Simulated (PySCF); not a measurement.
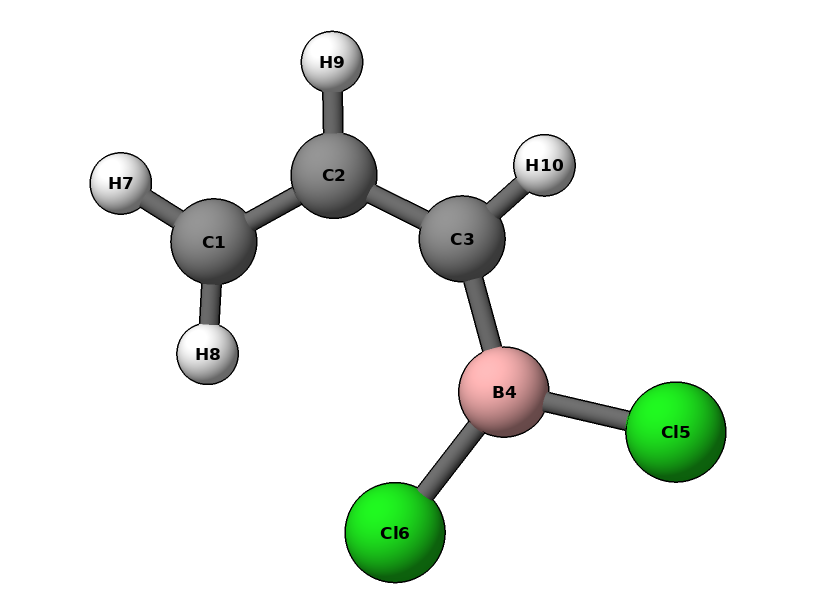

The questions are on Mulliken spin populations. State: neutral, doublet. The computed structure is the end point of a GFN2-xTB optimisation. No frequency run is at hand to confirm it as a minimum. Method: UKS B3LYP, pcH-1 on B C Cl H, non-relativistic (PySCF 2.14.0).

**Which atom carries the largest spin population?**

C3 (0.59 e).

**Which atom has the lowest spin population?**

C2 (−0.23 e); a negative value comes from spin polarisation.

List the Mulliken spin populations.

| atom | value (e) |
| --- | --- |
| C1 | 0.57 |
| C2 | −0.23 |
| C3 | 0.59 |
| B4 | 0.08 |
| Cl5 | 0.03 |
| Cl6 | 0.02 |
| H7 | −0.03 |
| H8 | −0.02 |
| H9 | 0.01 |
| H10 | −0.03 |

Mulliken values depend strongly on the basis set. The geometry is semi-empirical. Around B such bond lengths and angles can be off by a tenth of an ångström or more and by several degrees, and values that hang on the shape move with them.

Timing: the PySCF run behind this (10 atoms in its input) took 41 s (wall time) on one thread (processor not recorded).
